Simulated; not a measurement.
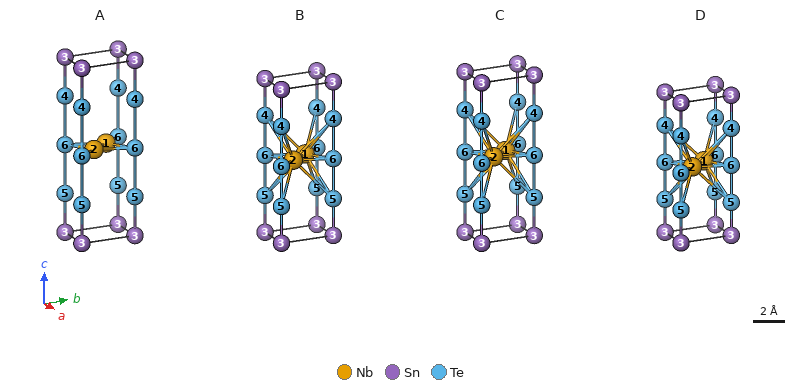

4 geometries from one relaxation of crystalline Nb$_{2}$SnTe$_{3}$ (a generated structure, set up in P6/mmm) (coarse preliminary run), in shuffled order. A ball-and-stick model of the cell of the calculation, seen slightly off an axis.

Theory: DFT PBE, scalar-relativistic, plane waves, PAW. Settings: plane-wave cutoff 420 eV; k-point mesh 6 × 6 × 2; occupations gaussian; smearing width 0.1 eV; no spin polarisation; cell and atoms relaxed; force threshold 0.04 eV/Å; at most 70 steps.

**Put them in the order of the run, from the start to the converged end.**

D, B, C, A. They are steps 0, 2, 3, 10, at +1219 meV per atom, +305 meV per atom, +128 meV per atom relative to the last. Over 8 accepted moves (10 points after the start) the energy falls by 1219 meV per atom. The largest force component goes from 3.8 to 0.036 eV/Å. Pressure: 33.30 GPa at the start and 0.11 GPa at the end. The SCF was repeated twice at an unchanged geometry on a basis and grid sized afresh for the cell, which shifted the energy by 17.8 meV per atom at most. The largest moves relative to the cell, 0.16 Å, are those of Te4 and Te5. Te5 goes along −c. Nb and Sn stay in place. Cell: a = b 4.602 → 4.854 Å (+5.5 %), c 9.441 → 11.809 Å (+25.1 %). Volume +39.2 %. Near-neighbour distances that change, for instance: Te4–Te6 2.496 → 3.284 Å, Nb1–Te4 3.646 → 4.317 Å, Sn3–Te4 2.224 → 2.621 Å, Nb1–Te6 2.657 → 2.803 Å. The space group stays P6/mmm (No. 191).

Limits of the set-up: layers or molecules are held without a dispersion correction, so their spacing is unreliable.

The PBE cell relaxation behind this (6 atoms in its input) took 2 min on one thread of Arm Neoverse V1, with a peak memory of 0.55 GiB. Launch command: `dft run input.yaml --threads 1 --pin off --max-ram 2560MiB --backend cpu --events-out ev --progress --plain --runs-dir out`. The host was shared, and the program was a development build.
